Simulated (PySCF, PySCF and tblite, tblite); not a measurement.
# C₆H₁₂OS₂Se: a path driven as ring inversion, and NMR exchange

How fast is ring inversion in C₆H₁₂OS₂Se (`CS[C@@H]1OC[C@H](S)CC[Se]1`), and when do the exchanging lines merge?

Computed with tblite 0.8.0 (tight binding) and PySCF 2.14.0 (DFT, with response routines of our own); each step states its level. Atoms count from 0 throughout.

## 1. The starting structure

22 atoms, charge 0, multiplicity 1; geometry from: force field or distance geometry start.

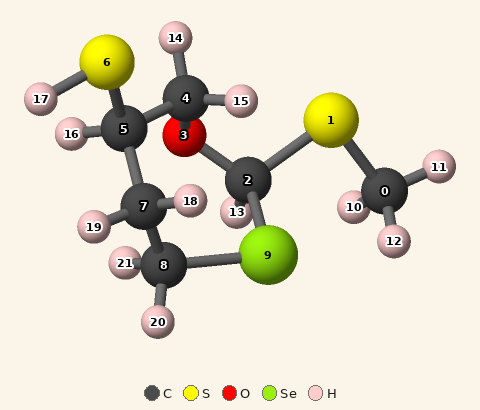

The starting geometry (carbon dark grey, sulfur yellow, oxygen red, selenium green, hydrogen pink), atoms numbered.

## 2. GFN2-xTB relaxation, start minimum

The job: settings as JSON, then the geometry in Å.

```
{"job": {"xc": "GFN2-xTB", "basis": "xTB", "kind": "relax"}, "charge": 0, "multiplicity": 1}
C      3.616500     0.454100    -1.531600
S      1.923900    -0.066100    -2.014800
C      1.338100    -0.377500    -0.294000
O      0.234500    -1.264700    -0.307500
C     -0.943800    -0.708600    -0.837700
C     -2.014300    -0.591600     0.249700
S     -3.651600    -0.397000    -0.523800
C     -1.751200     0.597900     1.209200
C     -0.362900     0.574000     1.853200
Se     0.963400     1.323100     0.638400
H      4.130100    -0.367800    -1.004800
H      4.173500     0.708800    -2.446100
H      3.557900     1.354900    -0.869300
H      2.146200    -0.870800     0.269300
H     -1.311800    -1.399100    -1.623600
H     -0.803800     0.277200    -1.339800
H     -2.021600    -1.532200     0.843500
H     -4.340100    -0.600000     0.694000
H     -1.905600     1.558400     0.672800
H     -2.510600     0.554100     2.023300
H     -0.390900     1.234500     2.755900
H     -0.086200    -0.442300     2.184200
```

Command:

```bash
> OMP_NUM_THREADS=1 python ens_run.py task.json out
```

The driver reads the study from task.json and runs its stages one after another.

The log of the run:

```text
step      E/eV     max force
  0    -889.19311    1.809
  1    -889.37587    0.816
  2    -889.43551    0.464
  3    -889.44540    0.267
  4    -889.45716    0.217
  5    -889.46270    0.240
  6    -889.46894    0.152
  7    -889.47189    0.135
  8    -889.47410    0.090
  9    -889.47570    0.084
 10    -889.47709    0.090
 11    -889.47820    0.081
 12    -889.47912    0.074
 13    -889.47991    0.061
 14    -889.48065    0.051
 15    -889.48133    0.056
 16    -889.48198    0.054
 17    -889.48264    0.064
 18    -889.48334    0.070
 19    -889.48409    0.076
 20    -889.48481    0.070
 21    -889.48547    0.069
 22    -889.48610    0.063
 23    -889.48672    0.065
 24    -889.48738    0.061
 25    -889.48806    0.065
 26    -889.48875    0.081
 27    -889.48944    0.064
 28    -889.49011    0.070
 29    -889.49068    0.059
 30    -889.49116    0.056
 31    -889.49158    0.045
 32    -889.49198    0.049
 33    -889.49245    0.061
 34    -889.49304    0.066
 35    -889.49368    0.060
 36    -889.49425    0.060
 37    -889.49470    0.055
 38    -889.49512    0.043
 39    -889.49559    0.060
 40    -889.49606    0.059
 41    -889.49644    0.043
 42    -889.49673    0.038
 43    -889.49700    0.046
 44    -889.49726    0.043
 45    -889.49750    0.039
 46    -889.49772    0.031
 47    -889.49795    0.043
 48    -889.49824    0.055
 49    -889.49860    0.051
 50    -889.49896    0.036
 51    -889.49929    0.037
 52    -889.49964    0.044
 53    -889.50003    0.056
 54    -889.50044    0.054
 55    -889.50079    0.040
 56    -889.50107    0.039
 57    -889.50133    0.038
 58    -889.50158    0.039
 59    -889.50176    0.027
 60    -889.50188    0.021
 61    -889.50197    0.019
 62    -889.50209    0.026
 63    -889.50223    0.024
 64    -889.50235    0.021
 65    -889.50242    0.020
 66    -889.50250    0.021
 67    -889.50259    0.021
 68    -889.50268    0.019
 69    -889.50273    0.014
 70    -889.50277    0.013
 71    -889.50281    0.015
 72    -889.50286    0.014
 73    -889.50291    0.012
 74    -889.50294    0.011
 75    -889.50297    0.010
 76    -889.50300    0.013
 77    -889.50304    0.013
 78    -889.50308    0.012
 79    -889.50310    0.015
 80    -889.50313    0.011
 81    -889.50314    0.009
 82    -889.50316    0.010
 83    -889.50318    0.014
 84    -889.50320    0.015
 85    -889.50322    0.010
 86    -889.50324    0.009
 87    -889.50325    0.009
 88    -889.50328    0.010
 89    -889.50330    0.012
 90    -889.50333    0.012
 91    -889.50335    0.011
 92    -889.50337    0.010
 93    -889.50339    0.011
 94    -889.50340    0.009
 95    -889.50342    0.008
 96    -889.50343    0.008
 97    -889.50344    0.010
 98    -889.50346    0.010
 99    -889.50347    0.011
100    -889.50349    0.009
101    -889.50350    0.006
102    -889.50351    0.006
103    -889.50352    0.008
104    -889.50353    0.009
105    -889.50354    0.008
106    -889.50355    0.010
107    -889.50356    0.009
108    -889.50357    0.009
109    -889.50358    0.005
110    -889.50358    0.004
111    -889.50358    0.003
112    -889.50359    0.006
113    -889.50359    0.006
114    -889.50360    0.005
115    -889.50360    0.005
116    -889.50361    0.005
117    -889.50361    0.006
118    -889.50361    0.005
119    -889.50362    0.005
120    -889.50362    0.004
121    -889.50362    0.005
122    -889.50362    0.003
123    -889.50363    0.003
124    -889.50363    0.002
```

It took 2.2 s on 1 thread of Arm Neoverse N1, shared host.

Gain 0.311 eV; displacement 0.19 Å root mean square.

## 3. Relaxed scan, ring torsion 2 driven

The job: settings as JSON, then the geometry in Å.

```
{"job": {"xc": "GFN2-xTB", "basis": "xTB", "coordinate": [["t", [3, 4, 5, 7], 1.0]], "kind": "drive"}, "charge": 0, "multiplicity": 1}
C      3.495613     0.571373    -1.571530
S      1.885704    -0.150586    -1.967302
C      1.379685    -0.554465    -0.258869
O      0.264622    -1.315042    -0.181004
C     -0.908787    -0.784689    -0.782604
C     -1.982868    -0.576827     0.280971
S     -3.579201    -0.377673    -0.609213
C     -1.723548     0.631672     1.172806
C     -0.394157     0.556023     1.912402
Se     1.153696     1.160390     0.862461
H      4.144305    -0.189797    -1.146671
H      3.909152     0.943801    -2.502355
H      3.351107     1.393117    -0.869189
H      2.195390    -1.109843     0.212772
H     -1.255198    -1.512418    -1.524082
H     -0.690741     0.157059    -1.295904
H     -2.054831    -1.489919     0.879146
H     -4.337709    -0.344552     0.484518
H     -1.758856     1.540502     0.565363
H     -2.526394     0.697498     1.913732
H     -0.400187     1.230590     2.770261
H     -0.177205    -0.456828     2.254953
```

The log of the run:

```text
point  coordinate     E/eV
  0     62.100     -889.46354
  1     48.800     -889.38452
  2     34.800     -889.33045
  3     21.200     -889.26918
  4      7.600     -889.18654
  5     -6.200     -889.11683
  6    -19.900     -889.05509
  7    -33.900     -889.01879
  8    -48.000     -889.16003
  9    -61.300     -889.21483
 10    -74.200     -889.18677
```

Wall time 13 s (1 thread of Arm Neoverse N1, shared host).

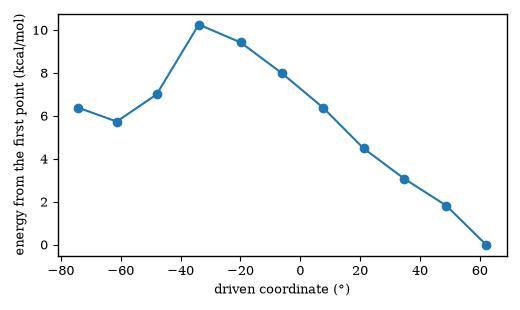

Energy along the scan.

## 4. Relaxed scan, ring torsion 4 driven

The job: settings as JSON, then the geometry in Å.

```
{"job": {"xc": "GFN2-xTB", "basis": "xTB", "coordinate": [["t", [5, 7, 8, 9], 1.0]], "kind": "drive"}, "charge": 0, "multiplicity": 1}
C      2.891433     1.347058    -1.313359
S      1.130639     0.950967    -1.422627
C      1.195648    -0.666979    -0.527525
O      0.205171    -1.526619    -0.903419
C     -0.911357    -1.737960    -0.072496
C     -1.864985    -0.565851     0.153925
S     -2.599836    -0.102489    -1.471274
C     -1.250485     0.662529     0.822349
C     -0.327687     0.338664     1.982984
Se     1.438018    -0.423239     1.452337
H      3.461130     0.659335    -1.933001
H      3.005756     2.362867    -1.675220
H      3.204164     1.281723    -0.272540
H      2.155513    -1.103939    -0.835073
H     -0.572790    -2.112568     0.905469
H     -1.457348    -2.541149    -0.574643
H     -2.683812    -0.957595     0.766451
H     -3.427668     0.814529    -0.972655
H     -0.715348     1.254143     0.076794
H     -2.062597     1.288375     1.205479
H     -0.087622     1.249564     2.533973
H     -0.781108    -0.381623     2.668147
```

The log of the run:

```text
point  coordinate     E/eV
  0     60.900     -889.18470
  1     48.100     -889.11304
  2     35.100     -889.02571
  3     22.000     -888.93914
  4      8.400     -888.88511
  5     -5.300     -888.89461
  6    -18.900     -888.95715
  7    -32.200     -889.05451
  8    -45.100     -889.15704
  9    -57.800     -889.23251
 10    -70.000     -889.24610
 11    -83.100     -889.27094
```

It took 10 s on 1 thread of Arm Neoverse N1, shared host.

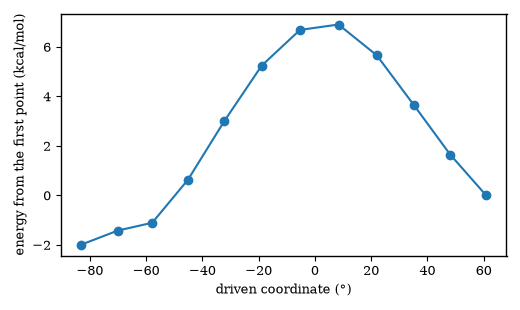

Energy along the scan.

## 5. Nudged elastic band, leg 1

The job: settings as JSON, then the geometry in Å.

```
{"job": {"xc": "GFN2-xTB", "basis": "xTB", "kind": "neb"}, "charge": 0, "multiplicity": 1}
C      3.495613     0.571373    -1.571530
S      1.885704    -0.150586    -1.967302
C      1.379685    -0.554465    -0.258869
O      0.264622    -1.315042    -0.181004
C     -0.908787    -0.784689    -0.782604
C     -1.982868    -0.576827     0.280971
S     -3.579201    -0.377673    -0.609213
C     -1.723548     0.631672     1.172806
C     -0.394157     0.556023     1.912402
Se     1.153696     1.160390     0.862461
H      4.144305    -0.189797    -1.146671
H      3.909152     0.943801    -2.502355
H      3.351107     1.393117    -0.869189
H      2.195390    -1.109843     0.212772
H     -1.255198    -1.512418    -1.524082
H     -0.690741     0.157059    -1.295904
H     -2.054831    -1.489919     0.879146
H     -4.337709    -0.344552     0.484518
H     -1.758856     1.540502     0.565363
H     -2.526394     0.697498     1.913732
H     -0.400187     1.230590     2.770261
H     -0.177205    -0.456828     2.254953
```

The log of the run:

```text
image   E - E0 / eV
  0       0.0000
  1       0.0673
  2       0.1276
  3       0.2779
  4       0.4825
  5       0.3597
  6       0.2879
```

Run time: 4.9 s. Hardware: 1 thread of Arm Neoverse N1, shared host; peak memory 0.19 GiB.

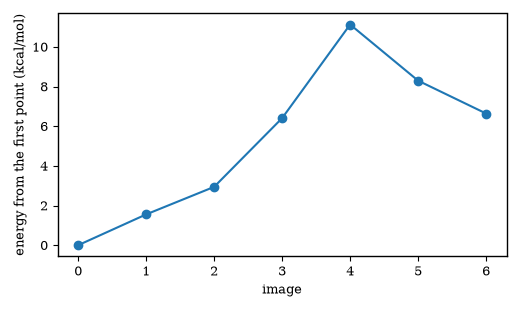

Energy along the band.

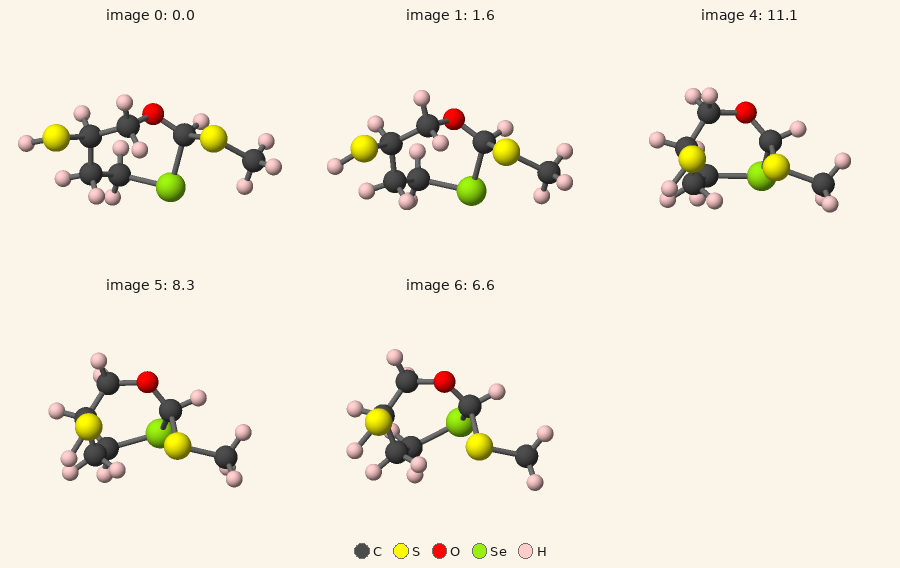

Images along the band, with energies in kcal/mol.

## 6. Saddle search, leg 1

The job: settings as JSON, then the geometry in Å.

```
{"job": {"xc": "GFN2-xTB", "basis": "xTB", "kind": "saddle"}, "charge": 0, "multiplicity": 1}
C      2.677301     1.224000    -1.657787
S      0.991994     0.576865    -1.548536
C      1.321702    -0.628736    -0.221318
O      0.508759    -1.703563    -0.100308
C     -0.910138    -1.705814    -0.158937
C     -1.768457    -0.451448     0.056798
S     -2.181674     0.260416    -1.600262
C     -1.257761     0.647059     0.992461
C     -0.346523     0.156693     2.108348
Se     1.554723     0.279711     1.607755
H      3.338870     0.459334    -2.056437
H      2.644962     2.077382    -2.326820
H      3.001293     1.534819    -0.664617
H      2.321442    -1.027130    -0.421895
H     -1.187035    -2.444584     0.603141
H     -1.188336    -2.123134    -1.136935
H     -2.723447    -0.832455     0.432779
H     -2.955512     1.239467    -1.135481
H     -0.727032     1.401787     0.404904
H     -2.128618     1.138620     1.435696
H     -0.436214     0.794830     2.988998
H     -0.550300    -0.874118     2.398453
```

The log of the run:

```text
step      E/eV     max force
  0    -889.02112   0.0368
  1    -889.02169   0.0749
  2    -889.02228   0.0307
  3    -889.02268   0.0280
  4    -889.02266   0.0575
  5    -889.02273   0.0156
  6    -889.02293   0.0066
  7    -889.02293   0.0000
lowest wavenumbers (cm-1): -121.5 73.2 83.2 106.6 132.8 152.3
```

Run time: 16 s. Hardware: 1 thread of Arm Neoverse N1, shared host; peak memory 0.19 GiB.

Point group C1; 1 imaginary mode, 122i cm⁻¹, carried by O3, C4, H15, H14. It was not shown to link both ends.

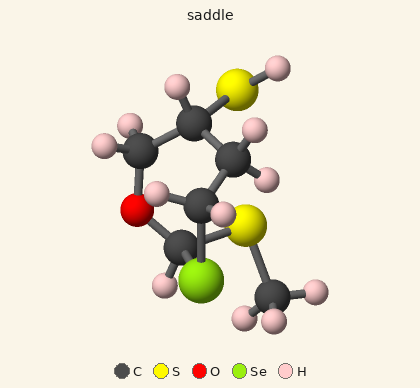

The saddle point.

## 7. Saddle search, leg 1

The job: settings as JSON, then the geometry in Å.

```
{"job": {"xc": "GFN2-xTB", "basis": "xTB", "kind": "saddle"}, "charge": 0, "multiplicity": 1}
C      2.652781     1.238727    -1.668338
S      0.974579     0.576171    -1.546747
C      1.315850    -0.629331    -0.217542
O      0.519375    -1.718145    -0.130709
C     -0.902979    -1.730960    -0.125383
C     -1.761425    -0.472360     0.057785
S     -2.188541     0.201415    -1.608871
C     -1.251362     0.647254     0.967734
C     -0.363498     0.176542     2.110218
Se     1.542300     0.268810     1.619371
H      3.315213     0.491721    -2.098269
H      2.601235     2.110920    -2.311508
H      2.989464     1.525737    -0.672661
H      2.323751    -1.010171    -0.412201
H     -1.153423    -2.440136     0.673211
H     -1.207269    -2.189557    -1.077912
H     -2.711477    -0.848675     0.452813
H     -2.836198     1.271580    -1.154581
H     -0.695525     1.372880     0.366410
H     -2.122253     1.167124     1.377015
H     -0.459920     0.834542     2.975135
H     -0.580678    -0.844090     2.425030
```

The log of the run:

```text
step      E/eV     max force
  0    -889.01879   0.0983
  1    -889.02224   0.0485
  2    -889.02266   0.0565
  3    -889.02276   0.0742
  4    -889.02292   0.0114
  5    -889.02293   0.0032
lowest wavenumbers (cm-1): -121.5 73.1 83.0 106.6 132.6 151.2
```

Wall time 13 s (1 thread of Arm Neoverse N1, shared host); peak memory 0.19 GiB.

Point group C1; 1 imaginary mode, 122i cm⁻¹, carried by O3, C4, H15, H14. It was not shown to link both ends.

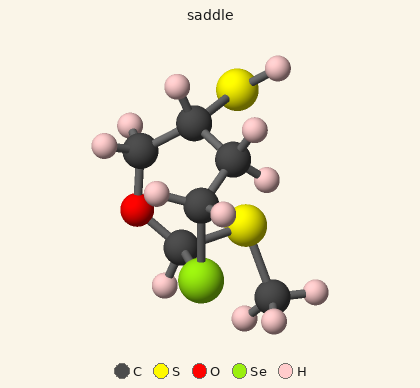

The saddle point.

[end of part 1 of 3]
